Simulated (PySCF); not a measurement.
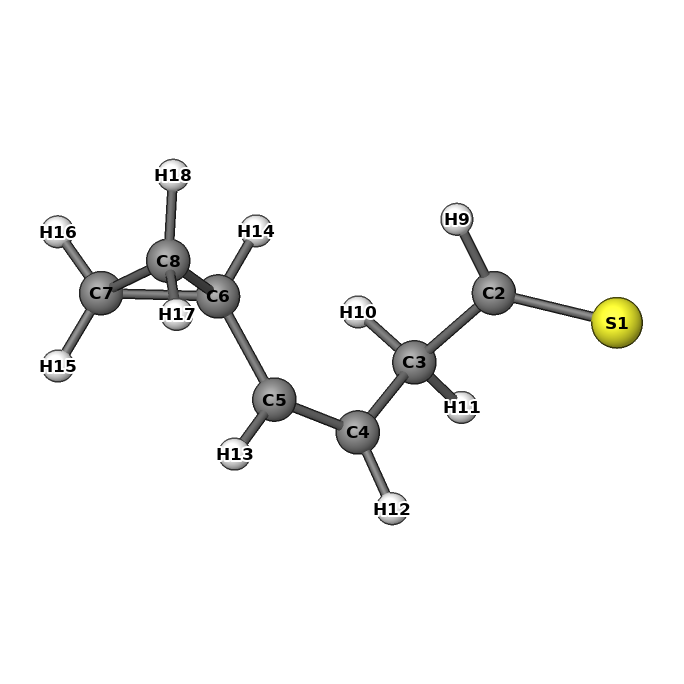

The questions are on isotropic NMR shieldings of the H atoms. Geometry: a frame of a GFN2-xTB molecular-dynamics simulation, not a minimum. Level of theory: GIAO PBE0/pcSseg-1 NMR shielding, non-relativistic, gas phase (PySCF 2.14.0).

### Which H atom is the most shielded (lowest chemical shift)?

H16 (31.81 ppm).

### Which H atom is the least shielded (highest chemical shift)?

H9 (19.72 ppm).

### How wide is the range of H shifts?

12.09 ppm.

Give the isotropic NMR shieldings of the H atoms atom by atom.

```
atom  σ (ppm)
  H9    19.72
 H10    26.40
 H11    27.95
 H12    25.95
 H13    27.55
 H14    29.70
 H15    31.34
 H16    31.81
 H17    30.05
 H18    30.58
```

Timing: the PBE0/pcSseg-1 NMR shielding run behind this (18 atoms in its input) took 37 s of wall time on one thread (processor not recorded).
